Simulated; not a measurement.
Geometry relaxation of ZrGa2H2O2 (part 1 of 4)

- system: ZrGa2H2O2 (P3m1, 7 atoms in the cell)
- method: DFT with r2SCAN, PAW plane waves, no spin polarisation

The structure is a generated one, with these elements put on the sites of a known structure type; it need not be a known phase. Figures and captions count atoms from 1; the log counts them from 0 in places.

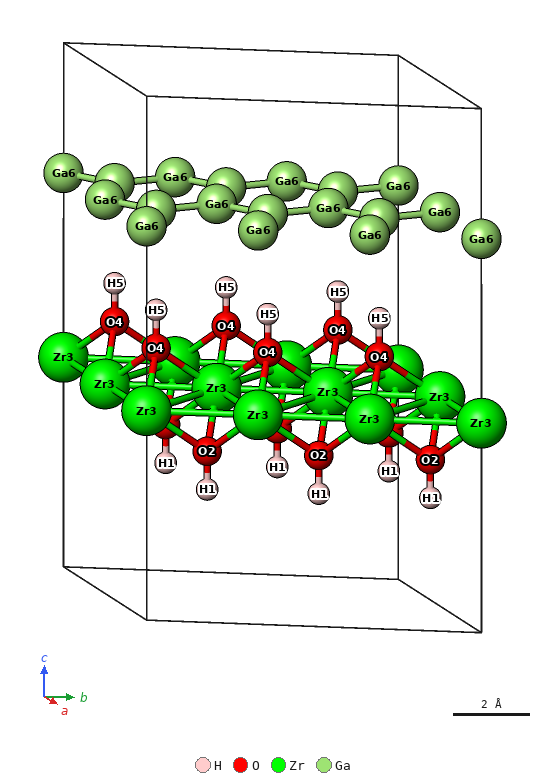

Fig. 1: The structure as given in the input (ball-and-stick view of the 2 × 3 repeat of the cell, with the vacuum cut short, seen slightly off an axis; atoms are numbered from 1 in the order of the input).

**Input**
```yaml
crystal:
  lattice:
    - [1.499447, 2.597117, 0.0]
    - [-1.499447, 2.597117, 0.0]
    - [0.0, 0.0, 31.824642]
  atoms:
    - { symbol: H, position: [0.66667, 0.66666, 0.38513] }
    - { symbol: O, position: [0.66667, 0.66666, 0.41812] }
    - { symbol: Zr, position: [0.0, 0.0, 0.45845] }
    - { symbol: O, position: [0.33333, 0.33334, 0.49822] }
    - { symbol: H, position: [0.33333, 0.33334, 0.53131] }
    - { symbol: Ga, position: [0.0, 0.0, 0.61768] }
    - { symbol: Ga, position: [0.33333, 0.33334, 0.61769] }
  symmetry: { tolerance: 0.0003 }
kpoints:
  mp_grid: { grid: [7, 7, 1], shift: [0, 0, 0] }
magnetization:
  spin_polarized: false
scf:
  occupations: { method: cold, width: 0.0827 }
hamiltonian:
  pseudopotentials: { kind: paw }
  xc: r2scan
basis:
  ecutwfc: 500
output:
  forces: true
  stress: true
  eigenvalues: true
  write_density: true
  write_potential: true
  elf: true
  volumetric_format: npy
relax:
  max_steps: 40
  cell: {}
```

Machine: 1 thread of Intel Xeon @ 2.50GHz (Skylake/Cascade Lake), 64 GiB of memory available, shared host.

Command:
```bash
dft run input.yaml --threads 1 --pin off --max-ram 2560MiB --backend cpu --events-out ev --progress --plain --runs-dir out
```

**What the program printed**
```
Warning: the atoms were moved onto the symmetric positions of the space group found under crystal.symmetry.tolerance 3.0e-4 (fractional; no operation is sought that the atoms, as they stand in a round, miss by more than twice it, and no atom is moved by as much as it), and the run uses the moved positions. Before a round's move an operation carried an atom to 3.43e-5 Å from where it should land, the largest such distance. Atom 0 (counting from 0) moved farthest, by 1.73e-5 Å; the longest move in fractions of the cell, of whichever atom, is 0.02 of the tolerance, in 1 round. To run the atoms as typed, lower crystal.symmetry.tolerance until the operations that they miss are no longer found, or set crystal.symmetry.detect: false (a key that needs symmetry detection or time reversal refuses this as the deck is read). The positions used, in the order of the run's atom list: position: [0.6666666666666666, 0.6666666666666667, 0.38513]; position: [0.6666666666666666, 0.6666666666666667, 0.41812]; position: [1.2084089662885069e-17, 4.682578126923064e-17, 0.45845]; position: [0.33333333333333337, 0.33333333333333337, 0.49822]; position: [0.33333333333333337, 0.33333333333333337, 0.53131]; position: [1.2084089662885069e-17, 4.682578126923064e-17, 0.61768]; position: [0.33333333333333337, 0.33333333333333337, 0.61769]; The lattice was moved too: crystal.lattice keeps the space group found at crystal.symmetry.tolerance 3.0e-4 only nearly: the operation that it misses by the most changes a squared length by the fraction 9.25e-7. The run uses the lattice that is a stretch of the typed one, with no rotation, onto the one that keeps every operation to a double's rounding (on a very oblique basis the stretch itself rounds by more); the deck's lattice vector that moved farthest moved by 8.01e-7 Å. To run the lattice as typed, set crystal.symmetry.tolerance under 9.25e-7, the least fraction by which an operation that the lattice misses changes a squared length (the same key also sets how far an atom may lie from its image, so lowering it can lose operations that the atoms keep only within it), or set crystal.symmetry.detect: false, as for the atoms. crystal.lattice made exact, in Å and degrees: [[1.49944659953353, 2.5971176936284577, 0.0], [-1.49944659953353, 2.5971176936284577, 0.0], [0.0, 0.0, 31.824642]]. Pasted over the deck's crystal.lattice, beside positions in fractional coordinates, it runs the same cell (given as lengths and angles, that cell in the form's own orientation, a rigid turn of the misfit's size from the one run here, for which a checkpoint.post_process_only pass over this run's state can be refused: where this run relaxes nothing, give such a pass this deck's own crystal.lattice, as typed; behind a relaxation, as crystal.lattice, the state's own cell, identity.cell in its checkpoint.json), and a matrix so pasted ends this notice, except on a very skew basis of the lattice, where the rounding of the pasted numbers themselves can read as a misfit: the cell is then moved again, and that move is told again. The lattice as run is in this notice's lattice.as_run_ang field (Run.prep()["deck_notices"] in Python, the deck_notice line of an events file, deck_notices of dft run --dry-run=json, or deck_notices in record.json in the deck's checkpoint.write directory).
Engine: dft, x86_64-unknown-linux-gnu
Pseudopotentials: kind: paw
Pseudopotential: H, paw, valence charge 1, recommended cutoff 500 eV (meta_gga), H.paw
Pseudopotential: O, paw, valence charge 6, recommended cutoff 500 eV (meta_gga), O.paw
Pseudopotential: Zr, paw, valence charge 12, recommended cutoff 500 eV (meta_gga), Zr.paw
Pseudopotential: Ga, paw, valence charge 13, recommended cutoff 500 eV (meta_gga), Ga.paw
Functional definition: r2SCAN
  parameter k0 = 0.174
  parameter k1 = 0.065
  parameter a1 = 4.9479
  exchange = r2scan_x(k0 = k0, k1 = k1, a1 = a1)
  correlation = r2scan_c
Crystal: 7 atoms, lattice volume = 247.866 Å³
Basis set: ecut = 500 eV, 6417 PW (Γ), exchange–correlation on 96×96×960 points (64 copies of the dense FFT grid, shifted against one another)
Bands: 33, of which v1, the nominal top of the filled ones, is band 26 counted from 1 (25 counted from 0)
Symmetry: 6 space group operations
Space group: P3m1 (ITA 156), of the structure as read, at distance tolerance 1.9e-3 Å
k-points: 8 of 49 (time reversal used)
Non-local potential: H, projectors of the file, l = 0: 2, l = 1: 1
Non-local potential: O, projectors of the file, l = 0: 2, l = 1: 2, l = 2: 1
Non-local potential: Zr, projectors of the file, l = 0: 3, l = 1: 2, l = 2: 2, l = 3: 2
Non-local potential: Ga, projectors of the file, l = 0: 2, l = 1: 2, l = 2: 3, l = 3: 1
PAW form: soft (Blöchl's): semilocal exchange-correlation on the pseudo side does not see the compensation charge
PAW frozen core: O, regenerated for the run's functional (the file was generated under x = pbe(κ = 0.804, μ = 0.2195149727645171), c = pbe(β = 0.06672455060314922))
PAW frozen core: Zr, regenerated for the run's functional (the file was generated under x = pbe(κ = 0.804, μ = 0.2195149727645171), c = pbe(β = 0.06672455060314922))
PAW frozen core: Ga, regenerated for the run's functional (the file was generated under x = pbe(κ = 0.804, μ = 0.2195149727645171), c = pbe(β = 0.06672455060314922))
PAW one-centre angular grid: H, 302 points (default); XC on 160 Gauss nodes
PAW one-centre angular grid: O, 302 points (default); XC on 160 Gauss nodes
PAW one-centre angular grid: Zr, 590 points (default); XC on 160 Gauss nodes
PAW one-centre angular grid: Ga, 590 points (default); XC on 160 Gauss nodes
Initial density: superposition of atomic densities (neutral atoms: chi_scale 0, normalization atom), corrected by the library's trained network
Initial wavefunctions: pseudopotential atomic-orbital guess
Functional: x = r2scan, c = r2scan; τ floored in thin density (d = 2e-4 eV/Å³)
SCF iter   1: F=—  HF=-12933.051157 eV  |F-HF|=—  |Δ(HF+E_count)|=         —  Δρ=2.47e-2  dr2=4.54e1  dr2_τ=3.06e-1  ethr=1.77e-3  ⟨swp⟩=7.4  Hψ=1377  notcnv=0  defer=2
preconditioner: auto → LDOS  [metal: Δε(μ)=0.301 eV  Ē_g=19.097 eV  σ=0.083 eV  W_gap=0.50  n_scr=20 (ndim 8)  ℏωp=16.7 eV  f_vac=0.669  D(μ)=5.74/eV (n_scr^D=20)  β→1.0]
SCF iter   2: F=—  HF=-12938.133912 eV  |F-HF|=—  |Δ(HF+E_count)|=    5.08e0  S|Δr|=    0.00e0  Δρ=4.44e-2  dr2=1.82e2  dr2_τ=4.79e-1  ethr=1.77e-3  ⟨swp⟩=5.1  Hψ=643  notcnv=0  defer=15  recentre
SCF iter   3: F=—  HF=-12931.767731 eV  |F-HF|=—  |Δ(HF+E_count)|=    6.37e0  S|Δr|=    0.00e0  Δρ=6.30e-3  dr2=4.38e-1  dr2_τ=2.71e-3  ethr=1.77e-3  ⟨swp⟩=4.2  Hψ=601  notcnv=0  defer=17
SCF iter   4: F=—  HF=-12931.747300 eV  |F-HF|=—  |Δ(HF+E_count)|=   2.04e-2  S|Δr|=    0.00e0  Δρ=5.00e-3  dr2=1.05e0  dr2_τ=8.85e-3  ethr=8.42e-4  ⟨swp⟩=3.5  Hψ=511  notcnv=0  defer=16  recentre
SCF iter   5: F=—  HF=-12931.756197 eV  |F-HF|=—  |Δ(HF+E_count)|=   8.90e-3  S|Δr|=    0.00e0  Δρ=3.64e-3  dr2=2.98e-1  dr2_τ=7.09e-4  ethr=8.42e-4  ⟨swp⟩=2.4  Hψ=379  notcnv=0  defer=15
SCF iter   6: F=—  HF=-12931.738752 eV  |F-HF|=—  |Δ(HF+E_count)|=   1.74e-2  S|Δr|=    0.00e0  Δρ=1.86e-3  dr2=1.32e-1  dr2_τ=2.21e-4  ethr=5.73e-4  ⟨swp⟩=2.0  Hψ=302  notcnv=0  defer=15
SCF iter   7: F=—  HF=-12931.743482 eV  |F-HF|=—  |Δ(HF+E_count)|=   4.73e-3  S|Δr|=    0.00e0  Δρ=3.52e-3  dr2=6.45e-1  dr2_τ=1.94e-3  ethr=2.53e-4  ⟨swp⟩=2.1  Hψ=277  notcnv=0  defer=15  recentre
SCF iter   8: F=—  HF=-12931.734135 eV  |F-HF|=—  |Δ(HF+E_count)|=   9.35e-3  S|Δr|=    0.00e0  Δρ=4.36e-4  dr2=8.44e-3  dr2_τ=1.78e-5  ethr=2.53e-4  ⟨swp⟩=1.2  Hψ=320  notcnv=0  defer=16
SCF iter   9: F=—  HF=-12931.734208 eV  |F-HF|=—  |Δ(HF+E_count)|=   7.26e-5  S|Δr|=    0.00e0  Δρ=6.11e-4  dr2=1.91e-2  dr2_τ=4.66e-5  ethr=1.62e-5  ⟨swp⟩=1.9  Hψ=295  notcnv=0  defer=16
SCF iter  10: F=—  HF=-12931.733890 eV  |F-HF|=—  |Δ(HF+E_count)|=   3.18e-4  S|Δr|=    0.00e0  Δρ=6.15e-5  dr2=3.10e-5  dr2_τ=3.87e-7  ethr=1.62e-5  ⟨swp⟩=1.0  Hψ=248  notcnv=0  defer=16
SCF iter  11: F=—  HF=-12931.733826 eV  |F-HF|=—  |Δ(HF+E_count)|=   6.43e-5  S|Δr|=    0.00e0  Δρ=3.90e-5  dr2=5.42e-5  dr2_τ=1.80e-7  ethr=5.95e-8  ⟨swp⟩=2.0  Hψ=342  notcnv=0  defer=16
SCF iter  12: F=—  HF=-12931.733826 eV  |F-HF|=—  |Δ(HF+E_count)|=   1.03e-7  S|Δr|=    0.00e0  Δρ=1.64e-5  dr2=1.74e-6  dr2_τ=7.77e-8  ethr=5.95e-8  ⟨swp⟩=1.0  Hψ=248  notcnv=0  defer=16
SCF iter  13: F=—  HF=-12931.733825 eV  |F-HF|=—  |Δ(HF+E_count)|=   5.79e-8  S|Δr|=    0.00e0  Δρ=6.36e-6  dr2=4.30e-7  dr2_τ=3.55e-9  ethr=3.35e-9  ⟨swp⟩=2.0  Hψ=320  notcnv=0  defer=16
SCF iter  14: F=-12931.733825 eV  HF=-12931.733825 eV  |F-HF|=4.98e-8  |Δ(HF+E_count)|=   2.92e-8  S|Δr|=    0.00e0  Δρ=3.24e-6  dr2=5.81e-8  dr2_τ=1.43e-9  ethr=1.92e-10  ⟨swp⟩=21.2  Hψ=2466  notcnv=0
SCF 1 converged in 14 iterations: F = -12931.733825 eV  dr2 = 5.81e-8
  greatest PAW one-centre occupation: 0.997 electrons in one spin orbital (limit 2), on the Ga atom at site 5 (counted from 0), in its partial waves of l = 2
relax step   1: F+E_penalty+E_count = -12931.73382545 eV  Δ(F+E_penalty+E_count) = +0.000e0 eV  max|allowed force component| = 4.909e0 eV/Å  Δτ_max = 0.0000 Å  P = +27.205 GPa  Ω = 247.866 Å³  (14 SCF iters, dr2 threshold 1.00e-7 eV, accepted)
Crystal: 7 atoms, lattice volume = 273.026 Å³
Basis set: ecut = 500 eV, 6897 PW (Γ), exchange–correlation on 96×96×960 points (64 copies of the dense FFT grid, shifted against one another)
Initial density: handed on by an earlier stage of this run
Initial wavefunctions: those handed on with the density
iter 1 solved again at ethr=1.19e-3 eV; its pass at ethr=3.10e-3 eV (dr2=6.16e-1 eV) is discarded
SCF iter   1: F=—  HF=-12936.585219 eV  |F-HF|=—  |Δ(HF+E_count)|=         —  Δρ=8.04e-3  dr2=6.22e-1  dr2_τ=5.29e-1  ethr=1.19e-3  ⟨swp⟩=1.1  Hψ=1631  notcnv=0
preconditioner: auto → LDOS  [insulator: Δε(μ)=0.144 eV  Ē_g=15.776 eV  σ=0.083 eV  W_gap=0.96  n_scr=20 (ndim 8)  ℏωp=14.9 eV  f_vac=0.677  D(μ)=1.50/eV (n_scr^D=10)  ε∞_Penn≈1.9  β→1.0]
SCF iter   2: F=—  HF=-12936.900570 eV  |F-HF|=—  |Δ(HF+E_count)|=   3.15e-1  S|Δr|=    0.00e0  Δρ=3.87e-3  dr2=1.49e-1  dr2_τ=5.76e-3  ethr=1.19e-3  ⟨swp⟩=3.9  Hψ=647  notcnv=0  defer=4
SCF iter   3: F=—  HF=-12936.877094 eV  |F-HF|=—  |Δ(HF+E_count)|=   2.35e-2  S|Δr|=    0.00e0  Δρ=1.60e-3  dr2=1.60e-2  dr2_τ=1.53e-4  ethr=2.86e-4  ⟨swp⟩=2.2  Hψ=505  notcnv=0  defer=12
SCF iter   4: F=—  HF=-12936.875289 eV  |F-HF|=—  |Δ(HF+E_count)|=   1.81e-3  S|Δr|=    0.00e0  Δρ=9.54e-4  dr2=9.48e-3  dr2_τ=1.43e-4  ethr=3.08e-5  ⟨swp⟩=2.0  Hψ=473  notcnv=0  defer=15
SCF iter   5: F=—  HF=-12936.873232 eV  |F-HF|=—  |Δ(HF+E_count)|=   2.06e-3  S|Δr|=    0.00e0  Δρ=3.63e-4  dr2=2.56e-3  dr2_τ=1.09e-5  ethr=1.82e-5  ⟨swp⟩=2.0  Hψ=447  notcnv=0  defer=15
SCF iter   6: F=—  HF=-12936.872738 eV  |F-HF|=—  |Δ(HF+E_count)|=   4.94e-4  S|Δr|=    0.00e0  Δρ=2.52e-4  dr2=1.42e-3  dr2_τ=1.13e-5  ethr=4.93e-6  ⟨swp⟩=2.5  Hψ=435  notcnv=0  defer=15
SCF iter   7: F=—  HF=-12936.872484 eV  |F-HF|=—  |Δ(HF+E_count)|=   2.55e-4  S|Δr|=    0.00e0  Δρ=1.69e-4  dr2=3.59e-4  dr2_τ=2.38e-6  ethr=2.73e-6  ⟨swp⟩=2.8  Hψ=390  notcnv=0  defer=15
SCF iter   8: F=—  HF=-12936.871916 eV  |F-HF|=—  |Δ(HF+E_count)|=   5.68e-4  S|Δr|=    0.00e0  Δρ=2.63e-4  dr2=4.81e-3  dr2_τ=9.81e-6  ethr=6.91e-7  ⟨swp⟩=2.5  Hψ=460  notcnv=0  defer=14  recentre
SCF iter   9: F=—  HF=-12936.871609 eV  |F-HF|=—  |Δ(HF+E_count)|=   3.07e-4  S|Δr|=    0.00e0  Δρ=1.14e-4  dr2=2.61e-4  dr2_τ=2.89e-6  ethr=6.91e-7  ⟨swp⟩=2.0  Hψ=296  notcnv=0  defer=14
SCF iter  10: F=—  HF=-12936.872089 eV  |F-HF|=—  |Δ(HF+E_count)|=   4.79e-4  S|Δr|=    0.00e0  Δρ=2.48e-4  dr2=4.23e-3  dr2_τ=8.48e-6  ethr=5.01e-7  ⟨swp⟩=2.0  Hψ=326  notcnv=0  defer=14  recentre
SCF iter  11: F=—  HF=-12936.871689 eV  |F-HF|=—  |Δ(HF+E_count)|=   3.99e-4  S|Δr|=    0.00e0  Δρ=1.58e-4  dr2=1.82e-3  dr2_τ=3.68e-6  ethr=5.01e-7  ⟨swp⟩=2.0  Hψ=323  notcnv=0  defer=14
SCF iter  12: F=—  HF=-12936.871646 eV  |F-HF|=—  |Δ(HF+E_count)|=   4.32e-5  S|Δr|=    0.00e0  Δρ=1.18e-4  dr2=1.06e-3  dr2_τ=2.02e-6  ethr=5.01e-7  ⟨swp⟩=1.6  Hψ=295  notcnv=0  defer=14
SCF iter  13: F=—  HF=-12936.871616 eV  |F-HF|=—  |Δ(HF+E_count)|=   3.05e-5  S|Δr|=    0.00e0  Δρ=1.95e-5  dr2=2.10e-5  dr2_τ=1.22e-7  ethr=5.01e-7  ⟨swp⟩=1.0  Hψ=250  notcnv=0  defer=14
SCF iter  14: F=—  HF=-12936.871615 eV  |F-HF|=—  |Δ(HF+E_count)|=   1.86e-8  S|Δr|=    0.00e0  Δρ=1.15e-5  dr2=8.41e-6  dr2_τ=4.21e-8  ethr=4.04e-8  ⟨swp⟩=1.1  Hψ=251  notcnv=0  defer=14
SCF iter  15: F=—  HF=-12936.871615 eV  |F-HF|=—  |Δ(HF+E_count)|=   1.94e-7  S|Δr|=    0.00e0  Δρ=5.59e-6  dr2=1.89e-6  dr2_τ=1.32e-9  ethr=1.62e-8  ⟨swp⟩=1.0  Hψ=250  notcnv=0  defer=14
SCF iter  16: F=-12936.871615 eV  HF=-12936.871615 eV  |F-HF|=4.14e-7  |Δ(HF+E_count)|=   3.67e-8  S|Δr|=    0.00e0  Δρ=2.40e-6  dr2=4.22e-7  dr2_τ=2.46e-9  ethr=1.35e-9  ⟨swp⟩=17.4  Hψ=2165  notcnv=0
the search or the solves at the SCF's close seem to have found levels that the self-consistency loop had missed (the run counts 3). By its estimate they hold under 1e-12 electrons; where the run keeps them, the occupations were computed again with them
SCF 2 converged in 16 iterations: F = -12936.871615 eV  dr2 = 4.22e-7
[... from here on the iterations of each SCF are left out, up to the last one ...]
relax step   2: F+E_penalty+E_count = -12936.87161485 eV  Δ(F+E_penalty+E_count) = -5.138e0 eV  max|allowed force component| = 2.239e0 eV/Å  Δτ_max = 0.0433 Å  P = +15.910 GPa  Ω = 273.026 Å³  energy of the carried Pulay correction = -4.972e-3 eV  (16 SCF iters, dr2 threshold 7.00e-7 eV, accepted)
[... from here on the SCF iterations and repeated set-up lines of each step are left out, up to the last step ...]
SCF 3 converged in 12 iterations: F = -12939.976478 eV  dr2 = 1.61e-7
```

Run time: the run behind this (7 atoms in its input) took 17 min of wall time on one thread of Intel Xeon Platinum 8259CL (Skylake/Cascade Lake). The machine was shared, and the program was a development build.
